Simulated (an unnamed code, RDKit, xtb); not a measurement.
# C5H4BFO: ranking a sample of isomers, part 2 of 2

A sample of isomers of C5H4BFO is drawn. Aim: find which of them has the lowest free energy at 298.15 K, then its properties. The sample is small against all isomers, and the most stable one of this formula need not be in it.

xtb, the unnamed code and PySCF; isolated molecules. The steps go on from the part before.

## 10. c678a at MP2/def2-TZVPP

Contents of input.yaml:

```yaml
crystal:
  periodic: [false, false, false]
  atoms:
    - {symbol: C, position_ang: [-2.187191, 0.057515, -1.429881]}
    - {symbol: C, position_ang: [-0.797398, 0.390957, -1.783220]}
    - {symbol: C, position_ang: [-0.124415, -0.069029, -2.858167]}
    - {symbol: C, position_ang: [1.273887, 1.491781, -1.433379]}
    - {symbol: C, position_ang: [0.036217, 1.319533, -0.936415]}
    - {symbol: B, position_ang: [1.310305, 0.611839, -2.734885]}
    - {symbol: F, position_ang: [2.314202, 0.453356, -3.572032]}
    - {symbol: O, position_ang: [-2.748744, 0.495573, -0.455537]}
    - {symbol: H, position_ang: [-2.698966, -0.642026, -2.137329]}
    - {symbol: H, position_ang: [-0.548414, -0.752894, -3.596440]}
    - {symbol: H, position_ang: [2.035314, 2.123610, -0.974520]}
    - {symbol: H, position_ang: [-0.387390, 1.765370, -0.032361]}
basis:
  gaussian: {orbitals: def2-TZVPP}
correlation: {method: mp2, frozen_orbitals: {B: 1, C: 1, O: 1, F: 1, H: 0}}
```

On the command line:

```
dft run input.yaml --threads 2 --pin off --max-ram 5220MiB --events-out events.jsonl --progress --plain --runs-dir runs
```

The program printed:

```text
Warning: RAYON_NUM_THREADS=2 ignored (pool sized by the plan → 2); use --threads N
Functional definition: HF
  name "HF"
  exchange = exact_x
  correlation = 0
1893 factors; integrals over basis functions are off by at most 9.7e-4 eV
mean field evaluation 1: about -10629.1254 eV, gradient 4.8e1 eV
mean field evaluation 2: about -10629.5008 eV, gradient 4.8e1 eV
mean field evaluation 4: about -10634.7949 eV, gradient 6.6e0 eV
mean field evaluation 8: about -10634.9302 eV, gradient 5.0e-1 eV
mean field evaluation 16: about -10634.9322 eV, gradient 6.2e-6 eV
mean field -10634.93215524 eV, -390.8265480892 hartree, gradient 6.2e-6 eV, S^2 0.000000; 0 other end points of the search recorded, 0 dependent functions left out; unrestricted orbitals would lower it
8 core orbitals not correlated: weight in the atoms' cores, before any rotation towards them, 1.000 or more for the frozen orbitals, at most 0.000 for the correlated occupied ones
reference -10634.93215524 eV, -390.8265480892 hartree; 20, 20 occupied and 276, 276 virtual orbitals, 1893 factors
second order -36.19153471 eV of doubles, -0.00000000 eV of singles
Total energy: -10671.12368996 eV, -392.1565624585 hartree
```

Wall time 10 s (2 threads of Intel Xeon 6975P-C (Granite Rapids), shared host); peak memory 0.98 GiB.

## 11. c739a at CCSD(T)/def2-SVP

Contents of input.yaml:

```yaml
crystal:
  periodic: [false, false, false]
  atoms:
    - {symbol: C, position_ang: [-1.807087, -1.292238, -0.234908]}
    - {symbol: C, position_ang: [-0.848458, -0.188782, -0.258281]}
    - {symbol: C, position_ang: [-0.697473, 0.652083, -1.307352]}
    - {symbol: C, position_ang: [0.349983, 1.691718, -1.072142]}
    - {symbol: C, position_ang: [0.925826, 1.572774, 0.139612]}
    - {symbol: B, position_ang: [0.208345, 0.330021, 0.810080]}
    - {symbol: F, position_ang: [0.446728, -0.160111, 2.002212]}
    - {symbol: O, position_ang: [-1.960307, -2.053607, 0.689799]}
    - {symbol: H, position_ang: [-2.420606, -1.395375, -1.169952]}
    - {symbol: H, position_ang: [-1.268068, 0.600625, -2.241889]}
    - {symbol: H, position_ang: [0.587751, 2.444778, -1.829295]}
    - {symbol: H, position_ang: [1.713266, 2.230697, 0.509864]}
basis:
  gaussian:
    orbitals: def2-SVP
correlation:
  method: ccsd_t
  frozen_orbitals: {B: 1, C: 1, O: 1, F: 1, H: 0}
```

On the command line:

```
dft run input.yaml --threads 2 --pin off --max-ram 5220MiB --events-out events.jsonl --progress --plain --runs-dir runs
```

The program printed, shortened:

```text
Warning: RAYON_NUM_THREADS=2 ignored (pool sized by the plan → 2); use --threads N
[... 2 set-up lines as earlier in the session ...]
[...]
1333 factors; integrals over basis functions are off by at most 1.4e-3 eV
[...]
mean field -10622.55945635 eV, -390.3718597916 hartree, gradient 2.0e-6 eV, S^2 0.000000; 1 other end points of the search recorded, 0 dependent functions left out; unrestricted orbitals would lower it
8 core orbitals not correlated: weight in the atoms' cores, before any rotation towards them, 1.000 or more for the frozen orbitals, at most 0.000 for the correlated occupied ones
reference -10622.55945635 eV, -390.3718597916 hartree; 20, 20 occupied and 104, 104 virtual orbitals, 1333 factors
second order -29.12766546 eV of doubles, -0.00000000 eV of singles
cycle   1  -29.26155365 eV  change   -1.3e-1 eV  update   1.4e-1
[...]
cycle  12  -30.29793443 eV  change   -2.4e-5 eV  update   1.7e-5
perturbative correction -1.13596965 eV, -0.0417461147 hartree
Total energy: -10653.99336043 eV, -391.5270344597 hartree
```

It took 18 s on 2 threads of Intel Xeon 6975P-C (Granite Rapids), shared host; peak memory 1 GiB.

For c678a, c739a the log finds that unrestricted Hartree-Fock orbitals lie lower, a sign to watch the closed-shell reference there.

## 12. Free energies and the winner

Energies in kcal/mol from c678a; G adds the thermal terms to the CCSD(T)/def2-SVP energy. The columns left of the relaxed level are at the tight-binding geometries.

```csv
label,SMILES,spin,r2SCAN-D4/def2-SVP,PBE0-D3(BJ)/def2-SVP,HF/def2-SVP,MP2/def2-SVP,CCSD(T)/def2-SVP,G,share at equilibrium,T1
c678a,O=CC1=CB(F)C=C1,singlet,0.0,0.0,0.0,0.0,0.0,0.0,74.9 %,0.015
c739a,O=CC1=CC=CB1F,singlet,-0.2,0.1,0.4,0.6,0.7,0.6,25.1 %,0.016
c678at,O=CC1=CB(F)C=C1,triplet,34.4,24.9,13.1,46.4,33.0,31.2,< 0.1 %,0.035
```

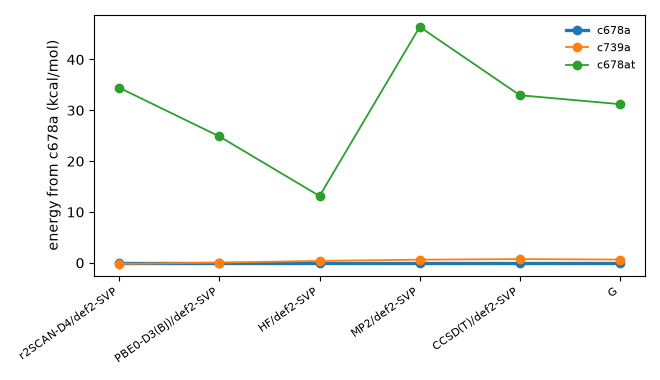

The finalists at each level, measured from c678a.

Lowest found: c678a, `O=CC1=CB(F)C=C1`, a singlet. Bond lengths: C1–C2 1.472 Å, C2–C3 1.349 Å, C2–C5 1.508 Å, C4–C5 1.345 Å, C3–B6 1.593 Å, C4–B6 1.571 Å, B6–F7 1.317 Å, C1–O8 1.207 Å, C1–H9 1.119 Å, C3–H10 1.092 Å, C4–H11 1.091 Å, C5–H12 1.093 Å. Some angles: C1–C2–C3 125.8°, C1–C2–C5 121.8°, C3–C2–C5 112.4°, C2–C1–O8 123.4°, C2–C3–B6 104.0°, C2–C5–C4 112.3°, C5–C4–B6 104.8°, C3–B6–C4 106.4°, C3–B6–F7 125.9°, C4–B6–F7 127.7°.

```xyz
12

C    -2.1872    0.0575   -1.4299
C    -0.7974    0.3910   -1.7832
C    -0.1244   -0.0690   -2.8582
C     1.2739    1.4918   -1.4334
C     0.0362    1.3195   -0.9364
B     1.3103    0.6118   -2.7349
F     2.3142    0.4534   -3.5720
O    -2.7487    0.4956   -0.4555
H    -2.6990   -0.6420   -2.1373
H    -0.5484   -0.7529   -3.5964
H     2.0353    2.1236   -0.9745
H    -0.3874    1.7654   -0.0324
```

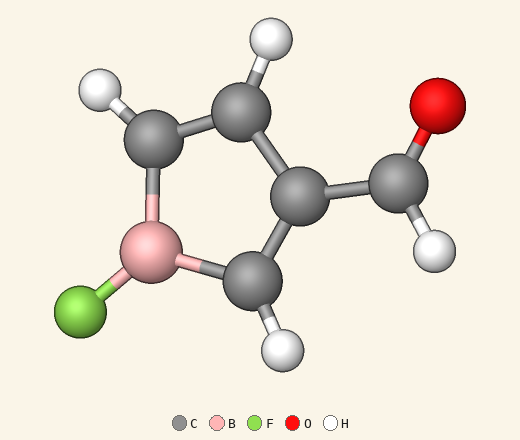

The lowest structure found, seen from a chosen angle (carbon grey, boron pink, fluorine green, oxygen red, hydrogen white).

## 13. What came out

This closing draws on all 2 parts.

```
                                 quantity                                                                     value
                   lowest structure found                                                  O=CC1=CB(F)C=C1, singlet
                            next finalist                          O=CC1=CC=CB1F, singlet, 0.6 kcal/mol higher in G
share at equilibrium, among the finalists                                                                    74.9 %
                                   funnel  18 starts, 18 minima at GFN2-xTB, 18 screening runs, 3 relaxed, 3 ranked
```

In words: `O=CC1=CB(F)C=C1` comes out lowest. Its margin of 0.6 kcal/mol is inside the likely error of CCSD(T)/def2-SVP with harmonic terms (about 2 kcal/mol), so the order of the first two is not settled. PBE0-D3(BJ)/def2-SVP, HF/def2-SVP and MP2/def2-SVP already put its bonding pattern lowest among the structures in one piece; r2SCAN-D4/def2-SVP favours the singlet O=CC1=CC=CB1F. Lowest found is not proven lowest: the search is finite, and each finalist counts with one conformer. Only 10 drawn patterns were tried, so whole families of isomers are missing, and the result ranks this sample alone.
